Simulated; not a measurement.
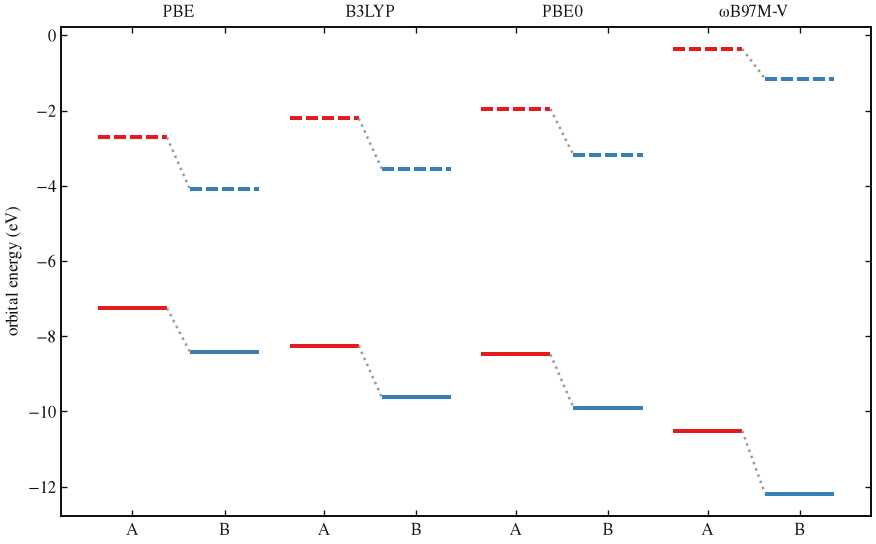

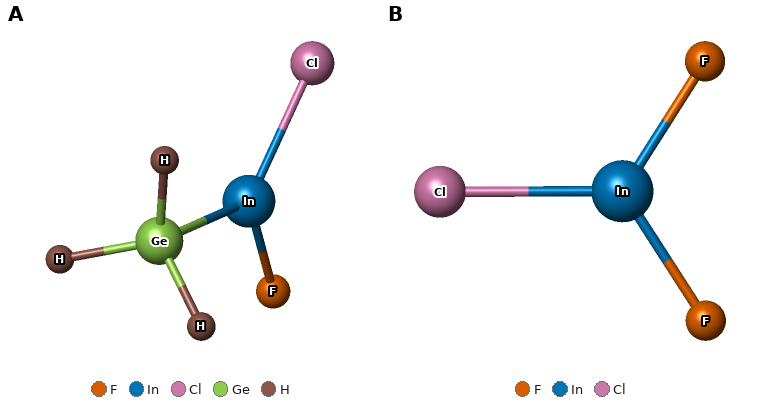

One change: A, InGeH₃ClF (SMILES [F][In]([Cl])[GeH3]), becomes B, InClF₂ (SMILES [F][In]([F])[Cl]). GeH₃ on In is replaced by F. HOMO (solid) and LUMO (dashed) computed in def2-TZVPP at PBE0-D4/def2-TZVP geometries, both minima by their frequencies, gas phase.

> What does the change do to HOMO and LUMO?

PBE: the HOMO falls by 1.16 eV, the LUMO falls by 1.38 eV, and the separation goes from 4.54 to 4.32 eV. B3LYP: the HOMO falls by 1.37 eV, the LUMO falls by 1.34 eV, and the separation goes from 6.04 to 6.07 eV. PBE0: the HOMO falls by 1.42 eV, the LUMO falls by 1.22 eV, and the separation goes from 6.52 to 6.72 eV. ωB97M-V: the HOMO falls by 1.68 eV, the LUMO falls by 0.80 eV, and the separation goes from 10.15 to 11.04 eV.

> Do the functionals agree on the effect?

They agree on the direction for both levels; the HOMO shift lies between −1.68 and −1.16 eV and the LUMO shift between −1.38 and −0.80 eV, while the separations themselves differ by up to 6.7 eV between functionals.

Caveats: core potentials past krypton; spin-orbit coupling is left out, and with In it can shift these values.
